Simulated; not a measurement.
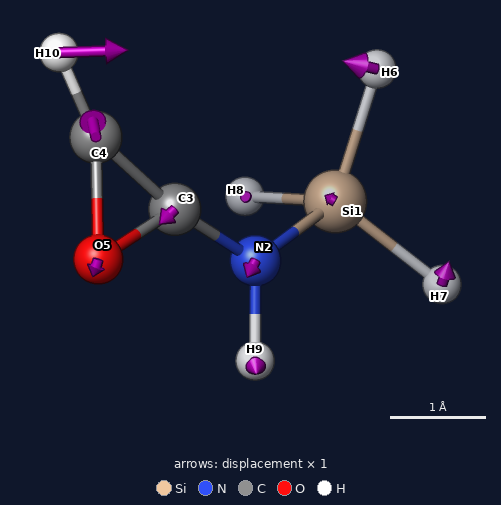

A relaxation of C₂H₅NOSi (coarse preliminary run). The starting structure is drawn; purple arrows show the displacements, at their true length. The two geometries are superimposed by the best rigid fit.

The picture is a ball-and-stick view, seen from a free direction.

The start comes from a force field.

Computed with RKS PBE-D4/def2-SVP.

Input
```yaml
crystal:
  periodic: [false, false, false]
  atoms:
    - {symbol: Si, position_ang: [-1.565600, -0.131600, 0.366500]}
    - {symbol: N, position_ang: [0.029200, -0.250900, 0.599800]}
    - {symbol: C, position_ang: [1.034100, -0.012400, -0.192100]}
    - {symbol: C, position_ang: [1.913100, 0.277400, -1.171400]}
    - {symbol: O, position_ang: [2.422400, -0.023600, 0.002200]}
    - {symbol: H, position_ang: [-1.952700, -0.522700, -1.015600]}
    - {symbol: H, position_ang: [-2.266700, -0.918700, 1.374800]}
    - {symbol: H, position_ang: [-1.936100, 1.352300, 0.544400]}
    - {symbol: H, position_ang: [0.296800, -0.349500, 1.615100]}
    - {symbol: H, position_ang: [2.108600, 0.528400, -2.120700]}
basis:
  gaussian: {orbitals: def2-SVP}
hamiltonian: {xc: pbe, dispersion: d4}
relax: {f_tol: 0.03, max_steps: 200}
```

Run as
```bash
dft run in.yaml --threads 4 --pin off --events-out ev --progress --plain --max-ram 10444MiB
```

What did the optimiser do to the structure, and how much energy did it gain?

Answer. The energy falls by 56.0 kcal/mol in 19 accepted moves (21 points after the start). The largest force component goes from 7.1 to 0.021 eV/Å. The line search rejected the trial steps at points 9, 11 of the run, counted from 0. The atom that moves furthest after the best rigid fit is H10 (0.74 Å). By element the largest moves are H 0.74 Å, C 0.61 Å, N 0.22 Å, O 0.21 Å, Si 0.13 Å. Among the contacts that change: C4–O5 1.314 → 1.917 Å, Si1–N2 1.616 → 1.785 Å, C3–O5 1.402 → 1.274 Å, C4–H10 1.001 → 1.114 Å. Bonds break: C4–O5 (1.31 → 1.92 Å). Bond angles that change, for instance: C3–C4–H10 150.5° → 112.2°, C4–C3–O5 57.1° → 91.4°, N2–C3–C4 170.2° → 139.6°.

Time and hardware: the run behind this (10 atoms in its input) took 40 s of wall time on 4 threads of Arm Neoverse N1. The host was shared, and the program was a development build.
